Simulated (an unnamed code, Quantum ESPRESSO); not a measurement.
# Cr(100), 5 layers against a metal electrode, part 6 of 8

How does the Fermi level of Cr(100), 5 layers move as charge is added against a counter-electrode?

Quantum ESPRESSO 7.5; plane-wave DFT, PBE, GBRV ultrasoft pseudopotentials; geometry by the unnamed code with PAW datasets.

So far. Step 8 (Self-consistent run: charge 0.0498 e): The electrode's potential over the Fermi level goes from 5.427 to 7.237 eV, the far face's from 3.679 to 3.667 eV. Step 8 (Self-consistent run: charge 0.0498 e): Gauss's law asks for a slope of 180.95 q/A = 1.086 eV/Å in the gap; the run gives 1.092.

## Step 10: SCF with pw.x: constant Fermi level -3.0 eV

GC-SCF turns the question round: the Fermi level is set (gcscf_mu, against the electrode) and the charge is found.

File mu0.in:

```
&control
  prefix = 'mu0'
  outdir = './out'
  pseudo_dir = './pseudo'
  calculation = 'scf'
  tprnfor = .true.
/
&system
  ibrav = 0
  nat = 5
  ntyp = 2
  ecutwfc = 40
  ecutrho = 200
  occupations = 'smearing'
  smearing = 'mv'
  degauss = 0.02
  assume_isolated = 'esm'
  esm_bc = 'bc3'
  lgcscf = .true.
  gcscf_mu = -3.0
  nspin = 2
  starting_magnetization(1) = 0.33
  starting_magnetization(2) = -0.33
  gcscf_conv_thr = 0.001
/
&electrons
  conv_thr = 1e-09
  mixing_beta = 0.2
  electron_maxstep = 160
  mixing_mode = 'TF'
  diagonalization = 'rmm-davidson'
  diago_rmm_conv = .false.
  diago_full_acc = .true.
/
ATOMIC_SPECIES
  Cr  51.9961  cr_pbe_v1.5.uspp.F.UPF
  Cr2 51.9961  cr_pbe_v1.5.uspp.F.UPF
CELL_PARAMETERS angstrom
  2.88000000000000 0.00000000000000 0.00000000000000
  0.00000000000000 2.88000000000000 0.00000000000000
  0.00000000000000 0.00000000000000 20.76000000000000
ATOMIC_POSITIONS crystal
  Cr  0.000000000000 0.000000000000 -0.016916359683
  Cr2 0.500000000000 0.500000000000 0.052447802217
  Cr  0.000000000000 0.000000000000 0.121811964017
  Cr2 0.500000000000 0.500000000000 0.192892347642
  Cr  -0.000000000000 0.000000000000 0.257764143883
K_POINTS automatic
  8 8 1 0 0 0
```

On the command line:

```console
$ OMP_NUM_THREADS=1 mpirun -n 4 pw.x -nk 4 -in mu0.in > mu0.out
```

What it wrote:

```text
[banner, memory and clock lines left out]
Program PWSCF v.7.5 starts
[citation notice left out]

[...]
Message from routine iosys:
[...]
Message from routine setup:
[...]
bravais-lattice index     =            0
     lattice parameter (alat)  =       5.4424  a.u.
     unit-cell volume          =    1162.0075 (a.u.)^3
     number of atoms/cell      =            5
     number of atomic types    =            2
     number of electrons       =        70.00
     number of Kohn-Sham states=           42
     kinetic-energy cutoff     =      40.0000  Ry
     charge density cutoff     =     200.0000  Ry
     scf convergence threshold =      1.0E-09
     mixing beta               =       0.2000
     number of iterations used =            8  TF        mixing
     Exchange-correlation=  SLA  PW   PBX  PBC
                           (   1   4   3   4   0   0   0)

     Effective Screening Medium Method
     Boundary Conditions: Vacuum-Slab-Metal
     total charge in unit cell        =   0.0000
     grid points for fit at edges     =        4

     >>>>> Grand-Canonical SCF is activated <<<<<
     Initial Total Charge  =     0.000000 e
     Target Fermi Energy   =    -3.000000 eV
     Thr. of Fermi Energy  =     0.001000 eV
     Wave-shift of Kerker  =     0.400000 bohr^-1
     Wave-shift of Hartree =     1.500000 bohr^-1
     Mixing Rate of Fermi  =     0.050000

[...]
PseudoPot. # 1 for Cr read from file:
     ./pseudo/cr_pbe_v1.5.uspp.F.UPF
     Pseudo is Ultrasoft + core correction, Zval = 14.0
     Generated by new atomic code, or converted to UPF format
     Using radial grid of  857 points,  6 beta functions with:
                l(1) =   0
                l(2) =   0
                l(3) =   1
                l(4) =   1
                l(5) =   2
                l(6) =   2
     Q(r) pseudized with  8 coefficients,  rinner =    0.950   0.950   0.950
                                                       0.950   0.950

     PseudoPot. # 2 for Cr read from file:
     ./pseudo/cr_pbe_v1.5.uspp.F.UPF
     Pseudo is Ultrasoft + core correction, Zval = 14.0
     Generated by new atomic code, or converted to UPF format
     Using radial grid of  857 points,  6 beta functions with:
                l(1) =   0
                l(2) =   0
                l(3) =   1
                l(4) =   1
                l(5) =   2
                l(6) =   2
     Q(r) pseudized with  8 coefficients,  rinner =    0.950   0.950   0.950
                                                       0.950   0.950

     atomic species   valence    mass     pseudopotential
     Cr               14.00    51.99610     Cr( 1.00)
     Cr2              14.00    51.99610     Cr( 1.00)

     Starting magnetic structure
     atomic species   magnetization
     Cr              0.330
     Cr2            -0.330

      8 Sym. Ops. (no inversion) found

[...]
number of k points=    15  Marzari-Vanderbilt smearing, width (Ry)=  0.0200
[...]
Dense  grid:    55689 G-vectors     FFT dimensions: (  25,  25, 180)

     Smooth grid:    39681 G-vectors     FFT dimensions: (  24,  24, 160)

     Check: negative core charge=   -0.000006
     Generating pointlists ...
     new r_m :   0.3497 (alat units)  1.9032 (a.u.) for type    1
     new r_m :   0.3497 (alat units)  1.9032 (a.u.) for type    2

     Initial potential from superposition of free atoms

     starting charge      64.9999, renormalised to      70.0000

     negative rho (up, down):  5.890E-03 2.995E-03
     Starting wfcs are   50 randomized atomic wfcs

     Self-consistent Calculation

     iteration #  1     ecut=    40.00 Ry     beta= 0.20
     Davidson diagonalization with overlap
     ethr =  1.00E-05,  avg # of iterations =103.8

     negative rho (up, down):  6.577E-03 4.366E-03

     total energy              =    -877.43095087 Ry
     estimated scf accuracy    <       8.04597486 Ry

     total charge of GC-SCF    =       0.01439794 e
     the Fermi energy          =       0.14653475 eV
                        (error :       3.14653475 eV)

     total magnetization       =     2.28 Bohr mag/cell
     absolute magnetization    =     8.63 Bohr mag/cell

     iteration #  2     ecut=    40.00 Ry     beta= 0.20
[...]
negative rho (up, down):  6.394E-03 8.030E-03

[...]
total energy              =    -876.49540322 Ry
     estimated scf accuracy    <       2.67014376 Ry

     total charge of GC-SCF    =       0.00866187 e
     the Fermi energy          =      -3.76945370 eV
                        (error :       0.76945370 eV)

     total magnetization       =     3.46 Bohr mag/cell
     absolute magnetization    =    11.11 Bohr mag/cell

     iteration #  3     ecut=    40.00 Ry     beta= 0.20
     RMM-DIIS diagonalization
     c_bands:  4 eigenvalues not converged
     c_bands:  4 eigenvalues not converged
     c_bands:  2 eigenvalues not converged
     c_bands:  4 eigenvalues not converged
     c_bands:  4 eigenvalues not converged
     c_bands:  5 eigenvalues not converged
     c_bands:  6 eigenvalues not converged
     c_bands:  6 eigenvalues not converged
[...]
negative rho (up, down):  6.010E-03 8.539E-03

[...]
total energy              =    -876.81916740 Ry
     estimated scf accuracy    <       2.82380025 Ry

     total charge of GC-SCF    =       0.00804377 e
     the Fermi energy          =      -3.12996635 eV
                        (error :       0.12996635 eV)

     total magnetization       =     0.90 Bohr mag/cell
     absolute magnetization    =     9.93 Bohr mag/cell

     iteration #  4     ecut=    40.00 Ry     beta= 0.20
     RMM-DIIS diagonalization
     c_bands:  2 eigenvalues not converged
     c_bands:  3 eigenvalues not converged
     c_bands:  2 eigenvalues not converged
     c_bands:  2 eigenvalues not converged
     c_bands:  2 eigenvalues not converged
     c_bands:  2 eigenvalues not converged
     c_bands:  1 eigenvalues not converged
[...]
negative rho (up, down):  3.521E-03 1.046E-02

[...]
total energy              =    -877.20216239 Ry
     estimated scf accuracy    <       0.12466922 Ry

     total charge of GC-SCF    =       0.00099846 e
     the Fermi energy          =      -4.26846495 eV
                        (error :       1.26846495 eV)

     total magnetization       =     4.19 Bohr mag/cell
     absolute magnetization    =    13.19 Bohr mag/cell

     iteration #  5     ecut=    40.00 Ry     beta= 0.20
[...]
negative rho (up, down):  2.948E-03 1.119E-02

[...]
total energy              =    -877.21198180 Ry
     estimated scf accuracy    <       0.06616712 Ry

     total charge of GC-SCF    =      -0.00068713 e
     the Fermi energy          =      -3.57136123 eV
                        (error :       0.57136123 eV)

     total magnetization       =     4.13 Bohr mag/cell
     absolute magnetization    =    12.94 Bohr mag/cell

     iteration #  6     ecut=    40.00 Ry     beta= 0.20
     RMM-DIIS diagonalization
[...]
negative rho (up, down):  2.162E-03 1.390E-02

[...]
total energy              =    -877.21619097 Ry
     estimated scf accuracy    <       0.03465568 Ry

     total charge of GC-SCF    =      -0.00784303 e
     the Fermi energy          =      -3.47981025 eV
                        (error :       0.47981025 eV)

     total magnetization       =     4.18 Bohr mag/cell
     absolute magnetization    =    12.89 Bohr mag/cell

[...]
iteration # 36     ecut=    40.00 Ry     beta= 0.20
     RMM-DIIS diagonalization
[...]
negative rho (up, down):  1.332E-03 1.159E-02

[...]
total energy              =    -877.24469789 Ry
     estimated scf accuracy    <          2.7E-09 Ry

     total charge of GC-SCF    =      -0.01016758 e
     the Fermi energy          =      -3.00023819 eV
                        (error :       0.00023819 eV)

     total magnetization       =     4.10 Bohr mag/cell
     absolute magnetization    =    11.05 Bohr mag/cell

     iteration # 37     ecut=    40.00 Ry     beta= 0.20
     RMM-DIIS diagonalization
[...]
negative rho (up, down):  1.327E-03 1.158E-02

[...]
total energy              =    -877.24468902 Ry
     estimated scf accuracy    <          2.0E-09 Ry

     total charge of GC-SCF    =      -0.01018516 e
     the Fermi energy          =      -3.00018246 eV
                        (error :       0.00018246 eV)

     total magnetization       =     4.10 Bohr mag/cell
     absolute magnetization    =    11.05 Bohr mag/cell

     iteration # 38     ecut=    40.00 Ry     beta= 0.20
     RMM-DIIS diagonalization
[...]
negative rho (up, down):  1.324E-03 1.157E-02

[...]
total energy              =    -877.24466657 Ry
     estimated scf accuracy    <          1.3E-09 Ry

     total charge of GC-SCF    =      -0.01019079 e
     the Fermi energy          =      -3.00009746 eV
                        (error :       0.00009746 eV)

     total magnetization       =     4.10 Bohr mag/cell
     absolute magnetization    =    11.05 Bohr mag/cell

     iteration # 39     ecut=    40.00 Ry     beta= 0.20
     RMM-DIIS diagonalization
[...]
negative rho (up, down):  1.302E-03 1.155E-02

     Magnetic moment per site  (integrated on atomic sphere of radius R)
     atom   1 (R=0.350)  charge= 12.0234  magn=  2.6466
     atom   2 (R=0.350)  charge= 12.1306  magn= -1.6249
     atom   3 (R=0.350)  charge= 12.1258  magn=  1.4084
     atom   4 (R=0.350)  charge= 12.1510  magn= -1.5367
     atom   5 (R=0.350)  charge= 12.0536  magn=  2.4741

[...]
End of self-consistent calculation

 ------ SPIN UP ------------

          k = 0.0000 0.0000 0.0000 (  5039 PWs)   bands (ev):

   -75.5982 -75.5705 -75.2692 -73.5789 -73.5078 -47.0915 -47.0730 -46.8191
   -46.8191 -46.7962 -46.7962 -46.6714 -46.5302 -46.5302 -44.8973 -44.8876
   -44.8876 -44.8126 -44.8126 -44.7821 -10.1849  -8.7402  -7.2272  -6.7928
    -6.7360  -6.3242  -6.1037  -5.1855  -4.0084  -3.9882  -3.9208  -3.9208
    -3.8988  -3.8988  -3.8619  -3.8619  -3.6878  -3.3399  -2.9759  -2.9237
    -1.9817  -1.8470

          k = 0.0000 0.1250 0.0000 (  4991 PWs)   bands (ev):

   -75.5958 -75.5678 -75.2663 -73.5779 -73.5066 -47.0919 -47.0744 -46.8415
   -46.8191 -46.8159 -46.7918 -46.6696 -46.5558 -46.5255 -44.9080 -44.8895
   -44.8878 -44.8313 -44.8145 -44.7787  -9.8668  -8.4659  -7.0365  -6.6572
    -6.5527  -6.2734  -5.9324  -5.1400  -4.4674  -4.2800  -4.2106  -4.1198
    -3.9443  -3.8557  -3.6163  -3.5672  -3.4040  -3.3216  -3.2662  -2.6071
    -1.9680  -1.9074

[...]
the Fermi energy is    -3.0001 ev

!    total energy              =    -877.24464013 Ry
     estimated scf accuracy    <          9.0E-10 Ry

!    total charge of GC-SCF    =      -0.01020139 e
     smearing contrib. (-TS)   =       0.00173610 Ry
     internal energy E=F+TS    =    -877.24637622 Ry

     The total energy is F=E-TS. E is the sum of the following terms:
     one-electron contribution =  -52732.06829478 Ry
     hartree contribution      =   26349.40437690 Ry
     xc contribution           =    -112.41730993 Ry
     ewald contribution        =   25617.83260222 Ry
     pot.stat. contrib. (-muN) =       0.00224937 Ry

     total magnetization       =     4.10 Bohr mag/cell
     absolute magnetization    =    11.05 Bohr mag/cell

     convergence has been achieved in  39 iterations

     negative rho (up, down):  1.302E-03 1.155E-02

     Forces acting on atoms (cartesian axes, Ry/au):

     atom    1 type  1   force =     0.00000000    0.00000000    0.01463754
     atom    2 type  2   force =     0.00000000    0.00000000   -0.01478413
     atom    3 type  1   force =     0.00000000    0.00000000   -0.00328675
     atom    4 type  2   force =     0.00000000    0.00000000   -0.00021951
     atom    5 type  1   force =     0.00000000    0.00000000    0.00279815

     Total force =     0.021249     Total SCF correction =     0.000097

[...]
```

This step gave:

- Fermi energy: -3.000 eV
- magnetization: 4.1 μB
- absolute magnetization: 11.05 μB
- charge found by GC-SCF: -0.01020 e
- site moments: 2.647, -1.625, 1.408, -1.537, 2.474 μB
- vacuum line at the lower end of the cell, over the Fermi level: 3.694 eV
- slope of the potential above: -0.2165 eV/Å
- vacuum line at the upper end of the cell, over the Fermi level: 3.001 eV

The potential energy, planar mean oscillates, so the rows of the table below give means over windows of 1.5 Å about each position, cut where the curve ends. Its maxima inside the range that stand out by 2 % of the span (Å: eV): 0.3: -6.97, 1.9: -7.12, 3.2: -6.56, 4.7: -8.80. Its minima: -0.3: -18.1, 1.0: -18.4, 2.5: -18.4, 4.0: -18.6, 5.3: -18.2.

Electrostatic potential energy of an electron; zero at the Fermi level. Table of potential energy, planar mean by z; means over each step:

| z (Å) | potential energy, planar mean (eV) |
| --- | --- |
| -9.63 | 3.69 |
| -8.13 | 3.69 |
| -6.63 | 3.69 |
| -5.13 | 3.68 |
| -3.63 | 3.64 |
| -2.13 | 2.71 |
| -0.63 | -10.2 |
| 0.87 | -12.6 |
| 2.37 | -12.5 |
| 3.87 | -12.6 |
| 5.37 | -11.9 |
| 6.87 | 1.99 |
| 8.37 | 3.37 |
| 9.87 | 3.15 |

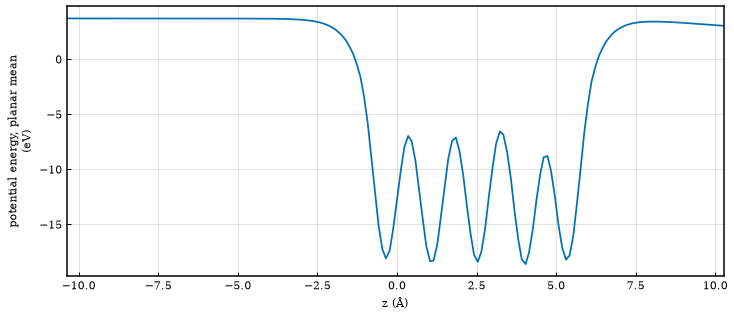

Potential energy, planar mean, plotted against z.

Gauss's law asks for a slope of 180.95 q/A = -0.223 eV/Å in the gap; the run gives -0.217.

## Step 11: SCF with pw.x: constant Fermi level -4.5 eV

mu1.in, as its differences from the input of step 10:

```diff
@@ -1,3 +1,3 @@
 &control
-  prefix = 'mu0'
+  prefix = 'mu1'
   outdir = './out'
@@ -19,3 +19,3 @@
   lgcscf = .true.
-  gcscf_mu = -3.0
+  gcscf_mu = -4.5
   nspin = 2
```

On the command line:

```console
$ OMP_NUM_THREADS=1 mpirun -n 4 pw.x -nk 4 -in mu1.in > mu1.out
```

What it wrote:

```text
[banner, memory and clock lines left out]
Program PWSCF v.7.5 starts

          URL

     Message from routine iosys:
     eigenvalues have to be converged: diago_rmm_conv=.TRUE.
     Message from routine setup:
     using ibrav=0 with symmetry is DISCOURAGED, use correct ibrav instead

     G-vector sticks info

     bravais-lattice index     =            0
     lattice parameter (alat)  =       5.4424  a.u.
     unit-cell volume          =    1162.0075 (a.u.)^3
     number of atoms/cell      =            5
     number of atomic types    =            2
     number of electrons       =        70.00
     number of Kohn-Sham states=           42
     kinetic-energy cutoff     =      40.0000  Ry
     charge density cutoff     =     200.0000  Ry
     scf convergence threshold =      1.0E-09
     mixing beta               =       0.2000
     number of iterations used =            8  TF        mixing
     Exchange-correlation=  SLA  PW   PBX  PBC
                           (   1   4   3   4   0   0   0)

     Effective Screening Medium Method
     Boundary Conditions: Vacuum-Slab-Metal
     total charge in unit cell        =   0.0000
     grid points for fit at edges     =        4

     >>>>> Grand-Canonical SCF is activated <<<<<
     Initial Total Charge  =     0.000000 e
     Target Fermi Energy   =    -4.500000 eV
     Thr. of Fermi Energy  =     0.001000 eV
     Wave-shift of Kerker  =     0.400000 bohr^-1
     Wave-shift of Hartree =     1.500000 bohr^-1
     Mixing Rate of Fermi  =     0.050000

     celldm(1)=   5.442411  celldm(2)=   0.000000  celldm(3)=   0.000000
     celldm(4)=   0.000000  celldm(5)=   0.000000  celldm(6)=   0.000000

     crystal axes: (cart. coord. in units of alat)
               a(1) = (   1.000000   0.000000   0.000000 )
               a(2) = (   0.000000   1.000000   0.000000 )
               a(3) = (   0.000000   0.000000   7.208333 )

     reciprocal axes: (cart. coord. in units 2 pi/alat)
               b(1) = (  1.000000  0.000000  0.000000 )
               b(2) = (  0.000000  1.000000  0.000000 )
               b(3) = (  0.000000  0.000000  0.138728 )

     PseudoPot. # 1 for Cr read from file:
     ./pseudo/cr_pbe_v1.5.uspp.F.UPF
     Pseudo is Ultrasoft + core correction, Zval = 14.0
     Generated by new atomic code, or converted to UPF format
     Using radial grid of  857 points,  6 beta functions with:
                l(1) =   0
                l(2) =   0
                l(3) =   1
                l(4) =   1
                l(5) =   2
                l(6) =   2
     Q(r) pseudized with  8 coefficients,  rinner =    0.950   0.950   0.950
                                                       0.950   0.950

     PseudoPot. # 2 for Cr read from file:
     ./pseudo/cr_pbe_v1.5.uspp.F.UPF
[...]
number of k points=    15  Marzari-Vanderbilt smearing, width (Ry)=  0.0200
                       cart. coord. in units 2pi/alat
        k(    1) = (   0.0000000   0.0000000   0.0000000), wk =   0.0156250
        k(    2) = (   0.0000000   0.1250000   0.0000000), wk =   0.0625000
        k(    3) = (   0.0000000   0.2500000   0.0000000), wk =   0.0625000
        k(    4) = (   0.0000000   0.3750000   0.0000000), wk =   0.0625000
        k(    5) = (   0.0000000  -0.5000000   0.0000000), wk =   0.0312500
        k(    6) = (   0.1250000   0.1250000   0.0000000), wk =   0.0625000
        k(    7) = (   0.1250000   0.2500000   0.0000000), wk =   0.1250000
        k(    8) = (   0.1250000   0.3750000   0.0000000), wk =   0.1250000
        k(    9) = (   0.1250000  -0.5000000   0.0000000), wk =   0.0625000
        k(   10) = (   0.2500000   0.2500000   0.0000000), wk =   0.0625000
        k(   11) = (   0.2500000   0.3750000   0.0000000), wk =   0.1250000
        k(   12) = (   0.2500000  -0.5000000   0.0000000), wk =   0.0625000
        k(   13) = (   0.3750000   0.3750000   0.0000000), wk =   0.0625000
        k(   14) = (   0.3750000  -0.5000000   0.0000000), wk =   0.0625000
        k(   15) = (  -0.5000000  -0.5000000   0.0000000), wk =   0.0156250

     Dense  grid:    55689 G-vectors     FFT dimensions: (  25,  25, 180)

     Smooth grid:    39681 G-vectors     FFT dimensions: (  24,  24, 160)

     Check: negative core charge=   -0.000006
     Generating pointlists ...
     new r_m :   0.3497 (alat units)  1.9032 (a.u.) for type    1
     new r_m :   0.3497 (alat units)  1.9032 (a.u.) for type    2

     Initial potential from superposition of free atoms

     starting charge      64.9999, renormalised to      70.0000

     negative rho (up, down):  5.890E-03 2.995E-03
     Starting wfcs are   50 randomized atomic wfcs

     Self-consistent Calculation

     iteration #  1     ecut=    40.00 Ry     beta= 0.20
     Davidson diagonalization with overlap
     ethr =  1.00E-05,  avg # of iterations =103.8

     negative rho (up, down):  6.695E-03 4.601E-03

     total energy              =    -877.38953875 Ry
     estimated scf accuracy    <       8.25563095 Ry

     total charge of GC-SCF    =       0.02222298 e
     the Fermi energy          =       0.07153475 eV
                        (error :       4.57153475 eV)

     total magnetization       =     2.14 Bohr mag/cell
     absolute magnetization    =     8.41 Bohr mag/cell

     iteration #  2     ecut=    40.00 Ry     beta= 0.20
     Davidson diagonalization with overlap
     ethr =  1.00E-05,  avg # of iterations = 65.0

     negative rho (up, down):  7.352E-03 7.472E-03

     total energy              =    -876.21656337 Ry
     estimated scf accuracy    <       2.83827599 Ry

     total charge of GC-SCF    =       0.01876943 e
     the Fermi energy          =      -4.92116849 eV
                        (error :       0.42116849 eV)

     total magnetization       =     3.13 Bohr mag/cell
     absolute magnetization    =    10.85 Bohr mag/cell

     iteration #  3     ecut=    40.00 Ry     beta= 0.20
     RMM-DIIS diagonalization
     c_bands:  6 eigenvalues not converged
[MPI's abort notice left out]

"abort". This may have caused other processes in the application to be
terminated by signals sent by prterun (as reported here).
```

The run ended with an error.

[end of part 6 of 8]

[Logs are printed without paths, hosts, clocks, repeated set-up lines and the standing remarks that a program may print on its own settings, such as how far it seeks lower states.]

[Hosts, paths, dates, database ids (printed as entryN), source tags and the programs' standing remarks are cut or masked in the printed files.]

[Maps of the electrostatic potential energy from the unnamed code leave out the sawtooth potential of an applied field or a dipole correction, so their vacuum need not be flat; planar profiles and work functions include it.]
